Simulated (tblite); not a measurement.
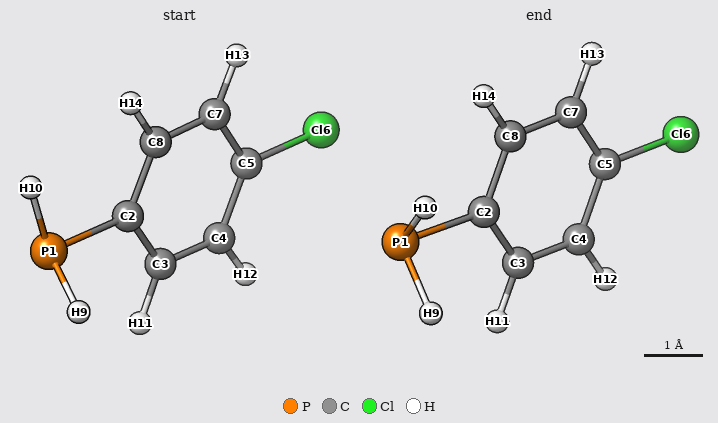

The structure of C6H6ClP before (left) and after (right) a relaxation, at one scale.

Style: ball-and-stick. Shown from a free direction.

These are results of GFN2-xTB geometry optimisation, gas phase (tblite 0.8.0), not measurements. 

Question: Summarise the run.

Answer: After 77 geometry steps the energy has fallen by 11.9 kcal/mol. H10 moves most after the best rigid fit: 0.75 Å. Largest moves by element: H 0.75 Å, P 0.21 Å, C 0.13 Å, Cl 0.11 Å. Near-neighbour distances that change, for instance: P1–H10 1.449 → 1.394 Å, C5–Cl6 1.759 → 1.729 Å, P1–C2 1.859 → 1.830 Å, C3–H11 1.098 → 1.081 Å. Bond angles that change, for instance: C2–P1–H9 108.8° → 95.3°, H9–P1–H10 106.0° → 92.6°, C2–P1–H10 105.8° → 95.4°. Groups turn about P1–C2 by about 35°. Cost: 0.44 s on 1 thread of Arm Neoverse V2, with other jobs on the host.
